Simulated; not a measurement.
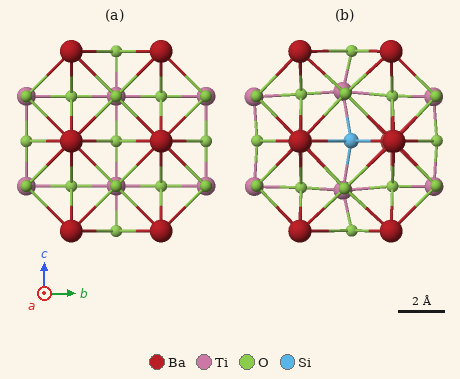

Left: perfect BaTiO3. Right: the same region with one point defect, after relaxing the atoms in a supercell of 40 sites. Style: ball-and-stick. Shown: the atoms within 5.4 Å of one point, in a slice 4.2 Å thick across the line of sight, along the a axis.

Computed with an electronic-structure code, DFT, PBEsol, PAW, plane waves. (plane-wave cutoff 420 eV; k-point mesh 1 × 1 × 1; mesh shifted by (0.25, 0.25, 0.25); collinear spin) Fermi-Dirac smearing of 0.01 eV. A uniform background neutralises the charged cell. The axes drawn are those of the host's conventional cell.

Question: Which defect is it?

Answer: An oxygen atom is replaced by silicon.

The charge state of the cell is −1.

Question: How does the lattice respond?

Answer: In the host the O atom has 2 Ti at 1.99 Å; the Si atom ends with 2 Ti at 2.23 to 2.24 Å. Of the host's atoms, a titanium atom moves furthest from its site, by 0.29 Å. The Si atom itself moves 0.26 Å from where it was put. The cell's net moment is 1.00 μB.

Limits of the set-up: the periodic images lie only 7.9 Å apart, so the values are limited by the cell's size; the cell is charged, on a uniform background, and energies carry no finite-size correction.

Timing: a run of the PBEsol relaxation behind this (40 atoms in its input) needed 1.9 min of wall time on 7 threads of Arm Neoverse V2. Launch command: `dft run in.yaml --threads 7 --pin off --max-ram 13300MiB --runs-dir r --events-out ev --progress --plain`. The machine was shared, and the program was a development build.
